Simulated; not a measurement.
Geometry relaxation, with input and output: C2H6CuN4S2 (part 2 of 2)

Continued. System: C2H6CuN4S2 (cis-Cu(NH3)2(NCS)2), multiplicity 2. Method: UKS r2SCAN-D4/def2-SVP. The geometry: GFN2-xTB start.

Geometry of the input (Å):
```
Cu 0.0306  0.0361  -0.0012
N  2.2134  0.2294  0.0306
H  2.5502  0.5707  0.9222
H  2.6077  0.7840  -0.7188
H  2.5045  -0.7371  -0.0795
N  -0.0082  2.2184  -0.1422
H  -0.9961  2.4147  -0.0136
H  0.2718  2.5457  -1.0585
H  0.5232  2.7024  0.5706
N  -1.8598  0.1603  0.0394
C  -2.7646  -0.5990  0.0753
S  -4.0589  -1.4974  0.1210
N  0.3528  -1.8282  0.0401
C  -0.3057  -2.8089  0.0810
S  -1.0609  -4.1913  0.1338
```

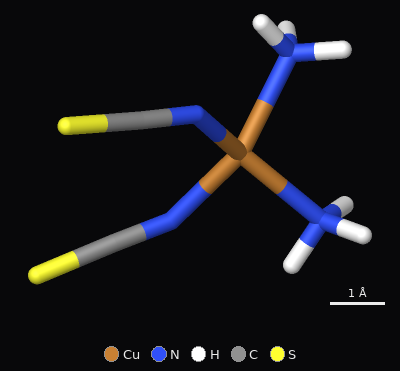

**Figure 1.** The geometry at step 10 of the log (stick view, seen at a tilt).

## Trajectory as extended XYZ, continued
```
15
Properties=species:S:1:pos:R:3:forces:R:3 step=5 energy=-74420.20389
Cu    0.1029    0.1158   -0.0056   -0.0041  -0.0080  -0.0003
N     2.2219    0.2106    0.1143   -0.0028  -0.0097  -0.0566
H     2.6431    0.4845    1.0044    0.0109  -0.0206  -0.0124
H     2.7284    0.7058   -0.6230   -0.0142   0.0181   0.0443
H     2.3921   -0.7914   -0.0183    0.0020   0.0084   0.0566
N    -0.0314    2.2232   -0.2248   -0.0058   0.0007   0.0544
H    -1.0410    2.2959   -0.0638    0.0059   0.0005  -0.0548
H     0.1707    2.6301   -1.1403   -0.0210   0.0092   0.0127
H     0.4310    2.8096    0.4735    0.0160  -0.0134  -0.0437
N    -1.8090    0.1760    0.2553   -0.0774  -0.0478  -0.0266
C    -2.7422   -0.5798    0.1816    0.1593   0.0054   0.0715
S    -4.0074   -1.5507    0.1163   -0.0463   0.0254  -0.0156
N     0.3538   -1.7900   -0.1831   -0.0397  -0.0822   0.0334
C    -0.2936   -2.7923   -0.0291   -0.0126   0.1578  -0.0796
S    -1.1194   -4.1474    0.1425    0.0299  -0.0438   0.0167
15
Properties=species:S:1:pos:R:3:forces:R:3 step=6 energy=-74420.22401
Cu    0.1047    0.1169   -0.0061    0.0023   0.0021   0.0005
N     2.2132    0.2018    0.2102   -0.0139  -0.0019   0.0144
H     2.6185    0.4869    1.1039   -0.0087  -0.0030   0.0099
H     2.7293    0.6965   -0.5196    0.0068  -0.0012  -0.0014
H     2.4001   -0.7982    0.0899   -0.0033  -0.0002   0.0072
N    -0.0432    2.2091   -0.3197   -0.0019  -0.0142  -0.0134
H    -1.0531    2.2964   -0.1718    0.0006  -0.0041  -0.0073
H     0.1708    2.6020   -1.2384   -0.0024  -0.0087  -0.0093
H     0.4160    2.8055    0.3711   -0.0018   0.0066   0.0006
N    -1.7763    0.1677    0.4133    0.0313  -0.0330   0.0026
C    -2.7147   -0.5793    0.3317    0.0141   0.0398   0.0072
S    -4.0028   -1.5188    0.2448   -0.0180  -0.0080   0.0171
N     0.3352   -1.7673   -0.3420   -0.0362   0.0273  -0.0025
C    -0.3030   -2.7731   -0.1801    0.0379   0.0182  -0.0101
S    -1.0949   -4.1461    0.0128   -0.0069  -0.0198  -0.0157
15
Properties=species:S:1:pos:R:3:forces:R:3 step=7 energy=-74420.23659
Cu    0.1063    0.1180   -0.0059   -0.0712  -0.0791   0.0030
N     2.1963    0.1912    0.3326   -0.0016  -0.0235  -0.0120
H     2.5774    0.4841    1.2350   -0.0438  -0.0136  -0.0089
H     2.7354    0.6780   -0.3864   -0.0025  -0.0170   0.0078
H     2.3916   -0.8082    0.2218    0.0087   0.0039   0.0085
N    -0.0572    2.1852   -0.4406   -0.0233  -0.0032   0.0182
H    -1.0678    2.2790   -0.3026    0.0025   0.0081  -0.0099
H     0.1662    2.5550   -1.3672   -0.0081  -0.0440   0.0100
H     0.3902    2.8038    0.2391   -0.0168  -0.0057  -0.0091
N    -1.7334    0.1696    0.6043    0.1310  -0.1288  -0.0815
C    -2.6898   -0.5552    0.5201   -0.0035   0.1020  -0.0222
S    -4.0078   -1.4564    0.4274    0.0656   0.0074   0.0404
N     0.3242   -1.7347   -0.5348   -0.1377   0.1213   0.0820
C    -0.2903   -2.7557   -0.3705    0.1019   0.0076   0.0179
S    -1.0413   -4.1538   -0.1721   -0.0009   0.0647  -0.0441
15
Properties=species:S:1:pos:R:3:forces:R:3 step=8 energy=-74420.24477
Cu    0.1147    0.1271   -0.0065   -0.0631  -0.0686   0.0034
N     2.1953    0.1845    0.3580    0.0185   0.0015   0.0290
H     2.5512    0.4806    1.2698   -0.0293  -0.0030  -0.0199
H     2.7554    0.6660   -0.3483    0.0021  -0.0140   0.0070
H     2.3920   -0.8157    0.2602   -0.0047   0.0030  -0.0082
N    -0.0649    2.1823   -0.4655   -0.0010   0.0168  -0.0252
H    -1.0771    2.2760   -0.3411    0.0032  -0.0046   0.0078
H     0.1641    2.5272   -1.4004    0.0015  -0.0272   0.0191
H     0.3737    2.8210    0.2010   -0.0145  -0.0019  -0.0087
N    -1.7175    0.1746    0.6114    0.1525  -0.0940  -0.0492
C    -2.6647   -0.5634    0.5604   -0.1125   0.0617  -0.0279
S    -3.9765   -1.4778    0.5105    0.0829   0.0073   0.0388
N     0.3273   -1.7191   -0.5427   -0.1062   0.1458   0.0469
C    -0.3031   -2.7340   -0.4114    0.0736  -0.1044   0.0303
S    -1.0701   -4.1293   -0.2554   -0.0029   0.0816  -0.0430
15
Properties=species:S:1:pos:R:3:forces:R:3 step=9 energy=-74420.25469
Cu    0.1220    0.1357   -0.0063    0.0177   0.0197  -0.0016
N     2.1931    0.1877    0.4108    0.0444   0.0046   0.0456
H     2.5041    0.4875    1.3388   -0.0120  -0.0155  -0.0772
H     2.7918    0.6577   -0.2727   -0.0361  -0.0210   0.0527
H     2.3850   -0.8154    0.3303   -0.0033   0.0236  -0.0007
N    -0.0639    2.1775   -0.5185   -0.0038   0.0421  -0.0450
H    -1.0790    2.2648   -0.4118    0.0238   0.0002  -0.0001
H     0.1738    2.4777   -1.4677   -0.0113  -0.0106   0.0774
H     0.3578    2.8524    0.1244   -0.0188  -0.0405  -0.0507
N    -1.6931    0.1746    0.6232   -0.1977  -0.2391  -0.0113
C    -2.6299   -0.5822    0.6391   -0.0091   0.1241   0.0056
S    -3.9232   -1.5290    0.6868    0.2077   0.1146   0.0125
N     0.3243   -1.6946   -0.5548   -0.2178  -0.2254   0.0320
C    -0.3286   -2.7046   -0.4902    0.1236   0.0032  -0.0115
S    -1.1341   -4.0899   -0.4315    0.0927   0.2198  -0.0277
15
Properties=species:S:1:pos:R:3:forces:R:3 step=10 energy=-74420.26067
Cu    0.1295    0.1432   -0.0075    0.0142   0.0190   0.0000
N     2.1851    0.1728    0.4868    0.0507   0.0687   0.0178
H     2.4658    0.4694    1.4255   -0.0165  -0.0207  -0.0780
H     2.8070    0.6457   -0.1740   -0.0351  -0.0261   0.0581
H     2.3829   -0.8290    0.4079   -0.0244   0.0173   0.0018
N    -0.0820    2.1639   -0.5929    0.0632   0.0564  -0.0242
H    -1.0966    2.2567   -0.4888    0.0206  -0.0240  -0.0006
H     0.1561    2.4337   -1.5512   -0.0159  -0.0133   0.0776
H     0.3387    2.8610    0.0268   -0.0234  -0.0405  -0.0554
N    -1.6709    0.1902    0.6590   -0.0920  -0.1564  -0.0006
C    -2.5996   -0.5691    0.7392   -0.1694  -0.0392   0.0259
S    -3.8803   -1.5282    0.8773    0.2637   0.1578  -0.0219
N     0.3358   -1.6740   -0.5932   -0.1421  -0.1026   0.0139
C    -0.3239   -2.6791   -0.5922   -0.0238  -0.1762  -0.0163
S    -1.1477   -4.0573   -0.6228    0.1301   0.2797   0.0019
15
Properties=species:S:1:pos:R:3:forces:R:3 step=11 energy=-74420.26365
Cu    0.1278    0.1426   -0.0070    0.0057   0.0045   0.0007
N     2.1737    0.1974    0.5079    0.0463  -0.0059   0.0075
H     2.4423    0.4938    1.4492   -0.0159  -0.0120  -0.0360
H     2.8054    0.6690   -0.1434   -0.0280  -0.0131   0.0274
H     2.3709   -0.8044    0.4330    0.0096  -0.0004   0.0057
N    -0.0563    2.1548   -0.6153   -0.0147   0.0431  -0.0064
H    -1.0712    2.2466   -0.5159   -0.0014   0.0107  -0.0064
H     0.1832    2.4126   -1.5755   -0.0088  -0.0159   0.0362
H     0.3610    2.8612   -0.0051   -0.0109  -0.0307  -0.0258
N    -1.6737    0.1764    0.6533   -0.0516  -0.0645  -0.0075
C    -2.5861   -0.5964    0.7699   -0.1983  -0.0871   0.0407
S    -3.8419   -1.5801    0.9580    0.2545   0.1679  -0.0378
N     0.3231   -1.6766   -0.5852   -0.0594  -0.0594   0.0112
C    -0.3529   -2.6690   -0.6213   -0.0688  -0.2095  -0.0276
S    -1.2053   -4.0280   -0.7026    0.1417   0.2722   0.0179
15
Properties=species:S:1:pos:R:3:forces:R:3 step=12 energy=-74420.26605
Cu    0.1321    0.1466   -0.0070   -0.0033  -0.0029  -0.0006
N     2.1765    0.1905    0.5163    0.0143   0.0051  -0.0027
H     2.4392    0.4823    1.4597   -0.0049  -0.0009  -0.0003
H     2.8114    0.6653   -0.1282   -0.0044  -0.0002   0.0061
H     2.3737   -0.8110    0.4382   -0.0033  -0.0027   0.0007
N    -0.0645    2.1556   -0.6232    0.0038   0.0157   0.0022
H    -1.0789    2.2475   -0.5203   -0.0021  -0.0038  -0.0004
H     0.1709    2.4072   -1.5851    0.0001  -0.0050   0.0004
H     0.3555    2.8653   -0.0199   -0.0002  -0.0044  -0.0061
N    -1.6752    0.1834    0.6380    0.0061  -0.0062  -0.0014
C    -2.5794   -0.5949    0.7721   -0.1800  -0.1021   0.0421
S    -3.8200   -1.5893    0.9830    0.1684   0.1130  -0.0321
N     0.3306   -1.6772   -0.5709   -0.0078   0.0029   0.0019
C    -0.3529   -2.6627   -0.6243   -0.0827  -0.1892  -0.0286
S    -1.2190   -4.0087   -0.7282    0.0960   0.1807   0.0187
15
Properties=species:S:1:pos:R:3:forces:R:3 step=13 energy=-74420.26749
Cu    0.1297    0.1442   -0.0099    0.0129   0.0104   0.0055
N     2.1729    0.1899    0.5254   -0.0060  -0.0057  -0.0039
H     2.4267    0.4769    1.4725   -0.0010  -0.0006   0.0011
H     2.8112    0.6694   -0.1118    0.0052   0.0030   0.0015
H     2.3713   -0.8111    0.4432    0.0003   0.0013   0.0006
N    -0.0649    2.1529   -0.6323   -0.0057  -0.0091   0.0004
H    -1.0787    2.2457   -0.5246    0.0006   0.0012  -0.0007
H     0.1662    2.3971   -1.5970   -0.0009   0.0000  -0.0014
H     0.3595    2.8647   -0.0352    0.0031   0.0038  -0.0007
N    -1.6713    0.1867    0.6508   -0.0290  -0.0225   0.0011
C    -2.5754   -0.5924    0.7878    0.0371   0.0312  -0.0067
S    -3.8051   -1.5920    0.9972   -0.0118  -0.0130   0.0045
N     0.3333   -1.6752   -0.5847   -0.0205  -0.0276  -0.0015
C    -0.3513   -2.6607   -0.6400    0.0267   0.0401   0.0030
S    -1.2240   -3.9962   -0.7413   -0.0111  -0.0126  -0.0028
15
Properties=species:S:1:pos:R:3:forces:R:3 step=14 energy=-74420.26777
Cu    0.1318    0.1464   -0.0070    0.0051   0.0064  -0.0044
N     2.1737    0.1900    0.5300   -0.0015   0.0000   0.0035
H     2.4213    0.4663    1.4821   -0.0008  -0.0030   0.0002
H     2.8171    0.6765   -0.0967   -0.0021   0.0009   0.0004
H     2.3718   -0.8102    0.4386    0.0024   0.0003  -0.0001
N    -0.0653    2.1522   -0.6372    0.0010  -0.0012   0.0013
H    -1.0784    2.2448   -0.5231    0.0005   0.0027  -0.0004
H     0.1584    2.3884   -1.6058   -0.0019  -0.0011  -0.0008
H     0.3634    2.8695   -0.0498   -0.0003  -0.0002  -0.0026
N    -1.6729    0.1890    0.6470    0.0053  -0.0040  -0.0012
C    -2.5706   -0.5958    0.7900   -0.0078  -0.0027   0.0014
S    -3.7927   -1.6041    1.0072    0.0046   0.0016   0.0012
N     0.3353   -1.6741   -0.5826   -0.0037   0.0049   0.0047
C    -0.3555   -2.6546   -0.6426   -0.0015  -0.0096  -0.0019
S    -1.2373   -3.9843   -0.7501    0.0008   0.0050  -0.0014
15
Properties=species:S:1:pos:R:3:forces:R:3 step=15 energy=-74420.26808
Cu    0.1354    0.1511   -0.0069   -0.0053  -0.0058  -0.0036
N     2.1715    0.1892    0.5487    0.0251   0.0171   0.0040
H     2.4035    0.4403    1.5122   -0.0073  -0.0118  -0.0245
H     2.8233    0.6954   -0.0544   -0.0186  -0.0146   0.0179
H     2.3740   -0.8081    0.4340    0.0001   0.0125   0.0034
N    -0.0658    2.1504   -0.6563    0.0139   0.0131   0.0016
H    -1.0768    2.2467   -0.5263    0.0059   0.0034  -0.0024
H     0.1409    2.3687   -1.6332   -0.0079  -0.0052   0.0163
H     0.3754    2.8778   -0.0899   -0.0105  -0.0143  -0.0135
N    -1.6701    0.1909    0.6481   -0.0150  -0.0168   0.0042
C    -2.5573   -0.6030    0.8070   -0.0001  -0.0005  -0.0013
S    -3.7638   -1.6265    1.0439    0.0198   0.0197  -0.0026
N     0.3373   -1.6705   -0.5842   -0.0146  -0.0137   0.0011
C    -0.3642   -2.6426   -0.6585   -0.0022  -0.0042  -0.0018
S    -1.2634   -3.9598   -0.7841    0.0166   0.0212   0.0013
```

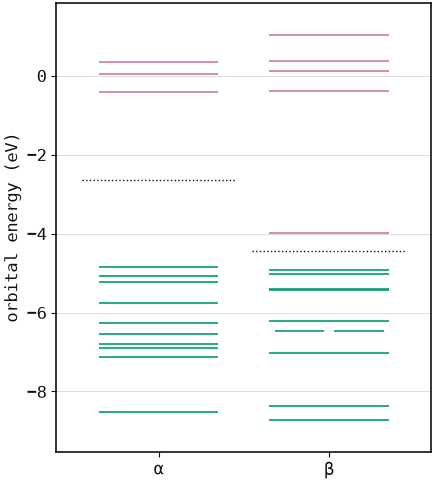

**Figure 2.** Orbital energies near the frontier for α and β spins; the dotted line parts filled from empty levels, and levels within 0.02 eV of each other stand side by side. α: highest filled −4.85 eV, lowest empty −0.42 eV, 4.43 eV apart; β: highest filled −4.93 eV, lowest empty −3.97 eV, 0.96 eV apart.

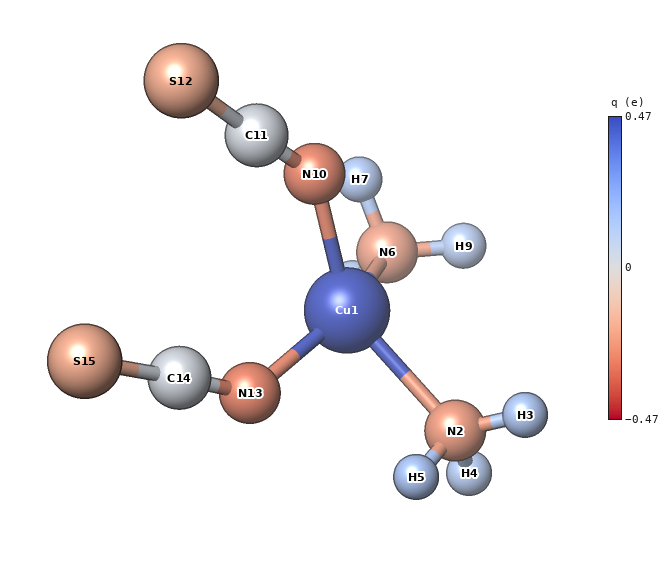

**Figure 3.** Mulliken charges, as the colour of each atom (ball-and-stick view, seen at a tilt; atoms are numbered from 1 in the order of the input; Mulliken charges depend strongly on the basis). By element: Cu +0.45, N −0.29 to −0.24, H +0.14 to +0.16, C +0.02 and S −0.17 e.

## Key numbers

- outcome: converged
- total energy: −74420.2681 eV
- mean-field energy: −74420.1319 eV
- dispersion energy: −0.1362 eV
- ⟨S²⟩: 0.754
- HOMO (either spin): −4.85 eV
- LUMO (either spin): −3.97 eV
- largest force (length of the vector) at the end: 0.031 eV/Å
- dipole moment: 12.26 D
- wall time: 2.1 min (CPU time 8.2 min)
- peak memory: 0.34 GiB

Hardware used: 4 threads of Arm Neoverse V2. The host was shared, and the program was a development build.
